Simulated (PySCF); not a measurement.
## Geometry relaxation, with input and output: C₃H₄F₃

- system: C₃H₄F₃, multiplicity 2
- method: PBE0-D3(BJ)/def2-SVP geometry optimisation, gas phase (PySCF 2.14.0)

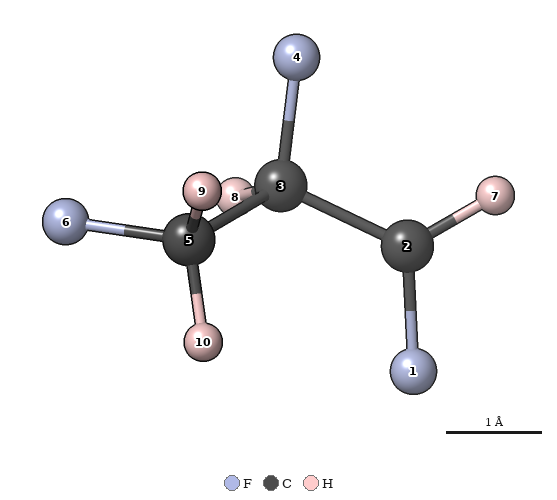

Fig. 1: The input geometry (ball-and-stick view, seen at a tilt; atoms are numbered from 1 in the order of the input).

## The input
```
{"job": {"xc": "PBE0", "basis": "def2-SVP", "d3": "d3bj", "grid": 1, "kind": "geom"}, "charge": 0, "multiplicity": 2}
F      0.913627    -1.798641     0.531133
C      1.047706    -0.466416     0.569551
C      0.339672     0.316851    -0.465041
F      0.666027     1.639617    -0.292714
C     -1.187131     0.131276    -0.389978
F     -1.767026     0.409221    -1.595037
H      1.894755    -0.104406     1.120498
H      0.658789     0.050286    -1.491693
H     -1.614092     0.815557     0.348873
H     -1.424709    -0.909275    -0.149939
```

The first line tells a small driver script what to run in PySCF; the rest is the geometry in Å.

Run on 1 CPU thread, shared host.

Launch command:
```bash
OMP_NUM_THREADS=1 python <driver script> task.json out
```

## Output
```
step   0  E = -415.43294616  max force = 0.013400
step   1  E = -415.43204458  max force = 0.017574
step   2  E = -415.43360301  max force = 0.011507
step   3  E = -415.43461794  max force = 0.001919
step   4  E = -415.43480898  max force = 0.001372
step   5  E = -415.43511940  max force = 0.001402
step   6  E = -415.43515314  max force = 0.001207
step   7  E = -415.43517424  max force = 0.001101
step   8  E = -415.43518714  max force = 0.000652
step   9  E = -415.43519439  max force = 0.000627
step  10  E = -415.43519742  max force = 0.000404
optimisation converged
```

## Trajectory as extended XYZ (Å, eV, eV/Å), 11 frames, from step=0 to step=10
```
10
Properties=species:S:1:pos:R:3:forces:R:3 step=0 energy=-11304.50626
F     0.9136   -1.7986    0.5311   -0.0397   0.4493  -0.1153
C     1.0477   -0.4664    0.5696   -0.4714  -0.6890  -0.0073
C     0.3397    0.3169   -0.4650   -0.6821   0.2077  -0.0840
F     0.6660    1.6396   -0.2927   -0.0048   0.0192   0.1332
C    -1.1871    0.1313   -0.3900    0.4887   0.0424  -0.5908
F    -1.7670    0.4092   -1.5950    0.0278   0.1428  -0.2416
H     1.8948   -0.1044    1.1205    0.5935   0.2751   0.2965
H     0.6588    0.0503   -1.4917   -0.0507  -0.2540  -0.0677
H    -1.6141    0.8156    0.3489    0.0824   0.0622   0.4052
H    -1.4247   -0.9093   -0.1499    0.0564  -0.2557   0.2720
10
Properties=species:S:1:pos:R:3:forces:R:3 step=1 energy=-11304.48173
F     1.1019   -1.7047    0.2026    0.1734  -0.5847   0.4747
C     1.0029   -0.4539    0.6447   -0.0218  -0.0172  -0.9037
C     0.2909    0.3454   -0.3984    0.0003   0.4415   0.2568
F     0.5476    1.6730   -0.1697   -0.1076   0.1669  -0.0836
C    -1.1988    0.0827   -0.4059   -0.0687   0.0943   0.0779
F    -1.7464    0.3993   -1.6184    0.0347   0.0179   0.0568
H     1.8995   -0.0632    1.1432   -0.0946  -0.0030   0.0700
H     0.6776    0.0804   -1.4066    0.0720  -0.0410   0.1372
H    -1.6601    0.7065    0.3812   -0.0128  -0.0827  -0.0320
H    -1.3886   -0.9816   -0.1863    0.0252   0.0082  -0.0541
10
Properties=species:S:1:pos:R:3:forces:R:3 step=2 energy=-11304.52414
F     1.1633   -1.7662    0.3180   -0.3676   0.0887  -0.0888
C     1.0003   -0.4750    0.6121    0.5917   0.0433  -0.0278
C     0.2856    0.3510   -0.4097   -0.0722  -0.2069  -0.0270
F     0.5426    1.6752   -0.1557   -0.0029  -0.1149   0.0105
C    -1.2050    0.0919   -0.4145   -0.0317   0.0979   0.0130
F    -1.7571    0.4359   -1.6167    0.0023   0.0185   0.0358
H     1.8858   -0.0567    1.1065   -0.1521   0.1704   0.1132
H     0.6684    0.1065   -1.4234    0.0282  -0.0091   0.0244
H    -1.6626    0.6979    0.3875   -0.0111  -0.0747  -0.0056
H    -1.3948   -0.9766   -0.2176    0.0152  -0.0133  -0.0476
10
Properties=species:S:1:pos:R:3:forces:R:3 step=3 energy=-11304.55176
F     1.0804   -1.7571    0.3292    0.0202  -0.0043   0.0974
C     1.0240   -0.4552    0.6008    0.0039   0.0760  -0.0987
C     0.2946    0.3524   -0.4202    0.0383  -0.0479   0.0622
F     0.5457    1.6762   -0.1701   -0.0189   0.0610  -0.0319
C    -1.1947    0.0829   -0.4138   -0.0270   0.0120   0.0156
F    -1.7622    0.4434   -1.6037    0.0131   0.0253   0.0198
H     1.8887   -0.0392    1.1331   -0.0583  -0.0753  -0.0346
H     0.6742    0.1070   -1.4348    0.0047  -0.0009  -0.0023
H    -1.6539    0.6652    0.4037    0.0084  -0.0426   0.0066
H    -1.3704   -0.9918   -0.2378    0.0154  -0.0032  -0.0342
10
Properties=species:S:1:pos:R:3:forces:R:3 step=4 energy=-11304.55695
F     1.0615   -1.7535    0.3623    0.0272  -0.0402   0.0706
C     1.0262   -0.4455    0.6002   -0.0427   0.0691  -0.0638
C     0.2968    0.3525   -0.4252    0.0033  -0.0103   0.0226
F     0.5423    1.6789   -0.1811   -0.0142   0.0420  -0.0279
C    -1.1913    0.0774   -0.4157   -0.0084   0.0017  -0.0038
F    -1.7647    0.4592   -1.5956    0.0007   0.0194   0.0102
H     1.8903   -0.0301    1.1285    0.0128  -0.0459  -0.0014
H     0.6740    0.1071   -1.4411    0.0114  -0.0048   0.0037
H    -1.6500    0.6395    0.4151    0.0027  -0.0247   0.0186
H    -1.3588   -1.0017   -0.2609    0.0070  -0.0063  -0.0288
10
Properties=species:S:1:pos:R:3:forces:R:3 step=5 energy=-11304.56540
F     1.0134   -1.7332    0.4801   -0.0118  -0.0488  -0.0211
C     1.0318   -0.4103    0.6068   -0.0379   0.0346   0.0416
C     0.3006    0.3510   -0.4409   -0.0625   0.0481  -0.0594
F     0.5264    1.6868   -0.2227   -0.0057  -0.0212  -0.0035
C    -1.1837    0.0570   -0.4266    0.0209  -0.0137  -0.0160
F    -1.7776    0.5061   -1.5715    0.0051   0.0057   0.0099
H     1.9054    0.0055    1.1132    0.0721   0.0168   0.0143
H     0.6783    0.1005   -1.4560    0.0289  -0.0176   0.0189
H    -1.6401    0.5536    0.4454   -0.0027   0.0009   0.0187
H    -1.3281   -1.0331   -0.3413   -0.0065  -0.0047  -0.0033
10
Properties=species:S:1:pos:R:3:forces:R:3 step=6 energy=-11304.56632
F     0.9980   -1.7263    0.5025   -0.0063  -0.0186  -0.0235
C     1.0328   -0.4011    0.6089   -0.0178   0.0185   0.0620
C     0.3002    0.3519   -0.4445   -0.0229   0.0316  -0.0309
F     0.5206    1.6897   -0.2337   -0.0052  -0.0259  -0.0026
C    -1.1821    0.0519   -0.4282    0.0118  -0.0077  -0.0118
F    -1.7806    0.5154   -1.5645   -0.0043   0.0030   0.0033
H     1.9141    0.0115    1.1071    0.0351   0.0046  -0.0134
H     0.6827    0.0965   -1.4564    0.0152  -0.0071   0.0086
H    -1.6374    0.5343    0.4526   -0.0004   0.0007   0.0088
H    -1.3220   -1.0400   -0.3574   -0.0051   0.0010  -0.0006
10
Properties=species:S:1:pos:R:3:forces:R:3 step=7 energy=-11304.56689
F     0.9880   -1.7226    0.5140   -0.0052   0.0208  -0.0204
C     1.0333   -0.3958    0.6114   -0.0069  -0.0053   0.0566
C     0.2991    0.3530   -0.4455    0.0106  -0.0069  -0.0033
F     0.5162    1.6915   -0.2404   -0.0005  -0.0134   0.0021
C    -1.1821    0.0496   -0.4282    0.0005  -0.0008  -0.0012
F    -1.7842    0.5230   -1.5582   -0.0040   0.0014  -0.0017
H     1.9260    0.0118    1.0954    0.0045   0.0000  -0.0276
H     0.6867    0.0928   -1.4541   -0.0008   0.0027  -0.0056
H    -1.6359    0.5233    0.4584    0.0020  -0.0001   0.0010
H    -1.3207   -1.0429   -0.3664   -0.0001   0.0015   0.0000
10
Properties=species:S:1:pos:R:3:forces:R:3 step=8 energy=-11304.56724
F     0.9812   -1.7212    0.5164   -0.0044   0.0335  -0.0107
C     1.0334   -0.3941    0.6132    0.0005  -0.0178   0.0311
C     0.2979    0.3537   -0.4446    0.0254  -0.0320   0.0115
F     0.5144    1.6921   -0.2424    0.0036   0.0035   0.0044
C    -1.1828    0.0497   -0.4262   -0.0065   0.0033   0.0045
F    -1.7870    0.5290   -1.5526   -0.0035   0.0005  -0.0022
H     1.9383    0.0080    1.0798   -0.0095  -0.0006  -0.0244
H     0.6876    0.0904   -1.4516   -0.0091   0.0090  -0.0107
H    -1.6349    0.5192    0.4638    0.0014  -0.0004  -0.0039
H    -1.3217   -1.0430   -0.3693    0.0022   0.0010   0.0003
10
Properties=species:S:1:pos:R:3:forces:R:3 step=9 energy=-11304.56744
F     0.9756   -1.7219    0.5137   -0.0022   0.0210   0.0026
C     1.0341   -0.3952    0.6134    0.0043  -0.0157  -0.0050
C     0.2970    0.3538   -0.4429    0.0171  -0.0322   0.0133
F     0.5156    1.6917   -0.2411    0.0041   0.0139   0.0044
C    -1.1840    0.0516   -0.4225   -0.0063   0.0040   0.0054
F    -1.7897    0.5346   -1.5465   -0.0007   0.0004  -0.0005
H     1.9508    0.0014    1.0615   -0.0106  -0.0014  -0.0102
H     0.6851    0.0899   -1.4504   -0.0088   0.0095  -0.0078
H    -1.6339    0.5191    0.4695    0.0008   0.0003  -0.0036
H    -1.3241   -1.0411   -0.3683    0.0024   0.0004   0.0014
10
Properties=species:S:1:pos:R:3:forces:R:3 step=10 energy=-11304.56752
F     0.9725   -1.7239    0.5100   -0.0006   0.0018   0.0076
C     1.0355   -0.3980    0.6111    0.0048  -0.0045  -0.0208
C     0.2967    0.3534   -0.4420    0.0022  -0.0144   0.0064
F     0.5183    1.6908   -0.2384    0.0021   0.0112   0.0027
C    -1.1848    0.0537   -0.4189   -0.0021   0.0013   0.0029
F    -1.7917    0.5386   -1.5415    0.0005   0.0004   0.0019
H     1.9578   -0.0041    1.0497   -0.0040  -0.0033   0.0005
H     0.6809    0.0914   -1.4516   -0.0037   0.0059  -0.0024
H    -1.6326    0.5209    0.4742    0.0004   0.0011  -0.0010
H    -1.3261   -1.0389   -0.3659    0.0003   0.0004   0.0021
```

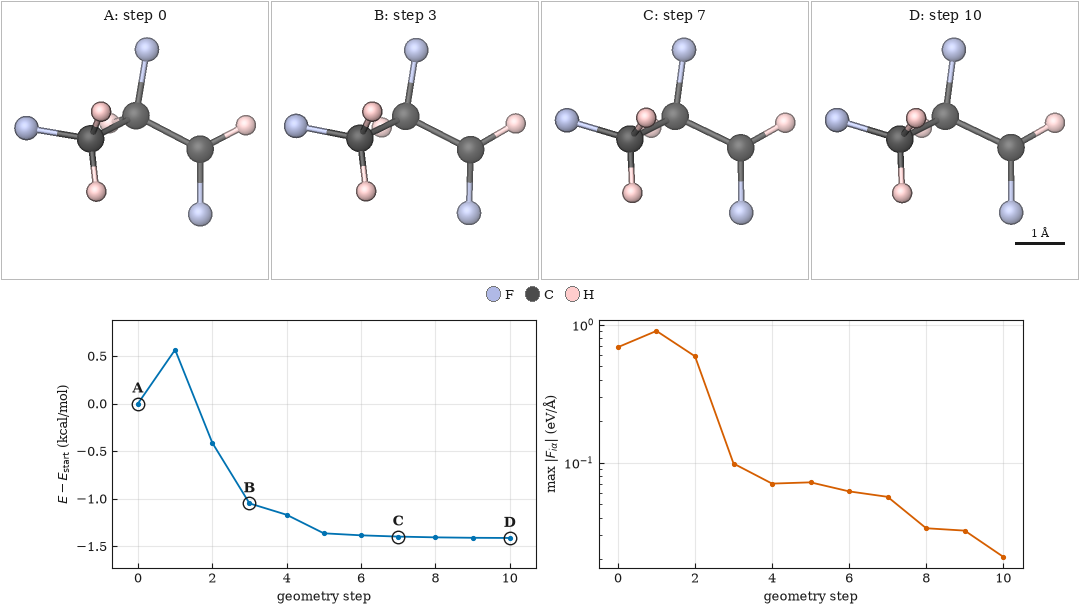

Fig. 2: Frames of the relaxation (ball-and-stick view, seen at a tilt) above the curves, on which the letters mark them (steps are counted from 0).

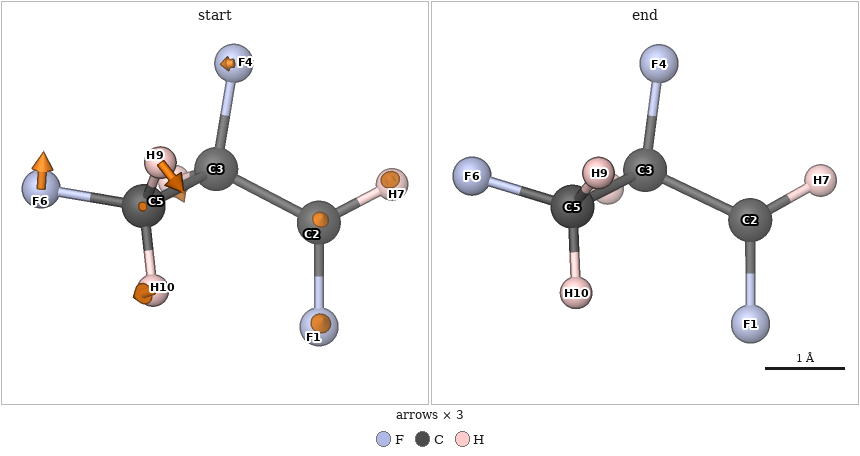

Fig. 3: Before (left) and after (right) the relaxation, at one scale (ball-and-stick view, seen at a tilt). The orange arrows give the displacements, magnified 3 times. The largest moves after the best rigid fit, 0.17 Å, are those of F6 and H9. By element the largest moves are H 0.17 Å, F 0.17 Å, C 0.08 Å. Among the contacts that change: C3–C5 1.540 → 1.512 Å, C2–H7 1.073 → 1.095 Å, C2–C3 1.478 → 1.490 Å, C5–H10 1.094 → 1.103 Å. Among the angles that change: C3–C2–H7 124.0° → 121.3°, F6–C5–H10 107.2° → 109.5°, F1–C2–C3 117.3° → 115.2°. The energy falls by 1.41 kcal/mol in 10 geometry steps. The largest force component goes from 0.69 to 0.021 eV/Å. (Atoms are counted from 1 in the order of the input.)

## Summary

```csv
quantity,value
outcome,converged
total energy,−415.435197 hartree
⟨S²⟩,0.754
dipole moment,1.50 D
point group,C1
wall time,1.7 min
peak memory,0.53 GiB
```

Hardware: one thread of Arm Neoverse N1. The machine was shared with other jobs.
